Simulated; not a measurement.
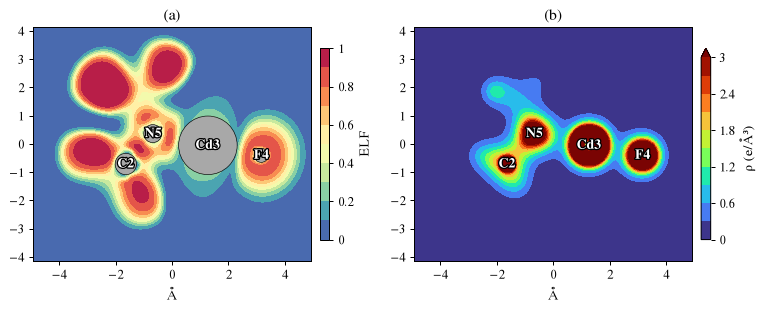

The picture shows: C2H6CdFN (SMILES C[N](C)[Cd][F]). (a) ELF; (b) electron density on the plane of atoms C2, N5 and Cd3. Grey discs cover the atomic cores in the ELF map.

Geometry: PBE0-D4/def2-SVP; core potentials replace the inner electrons of Cd.

These are results of an electronic-structure code, isolated molecule in a Gaussian basis; Kohn-Sham density functional theory, functional PBE0, not measurements.

The calculation's input:

```
crystal:
  periodic: [false, false, false]
  atoms:
    - {symbol: C, position_ang: [-1.177177, -0.452052, 0.523070]}
    - {symbol: C, position_ang: [1.144516, -0.666718, -0.026906]}
    - {symbol: Cd, position_ang: [-0.083243, 1.875166, -0.984835]}
    - {symbol: F, position_ang: [-0.106684, 3.636088, -1.770796]}
    - {symbol: N, position_ang: [-0.099744, -0.006501, -0.319855]}
    - {symbol: H, position_ang: [-1.019450, -0.264939, 1.608798]}
    - {symbol: H, position_ang: [-1.322843, -1.546464, 0.413535]}
    - {symbol: H, position_ang: [-2.131470, 0.022496, 0.243114]}
    - {symbol: H, position_ang: [1.521663, -0.499797, 1.006820]}
    - {symbol: H, position_ang: [1.940696, -0.354100, -0.721609]}
    - {symbol: H, position_ang: [1.033636, -1.764358, -0.144574]}
basis:
  gaussian:
    orbitals: def2-TZVPD
hamiltonian:
  xc: pbe0
output:
  forces: true
  orbitals: {seedname: orbitals}
```

Run with:

```sh
dft run input.yaml --threads 2 --pin off --max-ram 5220MiB --events-out events.jsonl --progress --plain --runs-dir runs
```

### What does the map show?

The plane passes through C, Cd, F and N nuclei. C–N (1.44 Å): ρ is about 2 e/Å³ halfway; the ELF peaks at about 0.90 between the atoms: localised, covalent bonding. Cd–F (1.93 Å): ρ is about 0.83 e/Å³ halfway; the ELF is about 0.15 at the midpoint. Cd–N (2.00 Å): ρ at the midpoint is about 0.85 e/Å³; the ELF peaks at about 0.85 in the valence shell of N, 0.6 Å from its nucleus, and is about 0.25 at the midpoint. The ELF also peaks beside F4, away from the bonds: lone-pair regions.

Time and hardware: the run behind this (11 atoms in its input) took 11 s on 2 threads of Arm Neoverse V1. The host was shared, and the program was a development build.
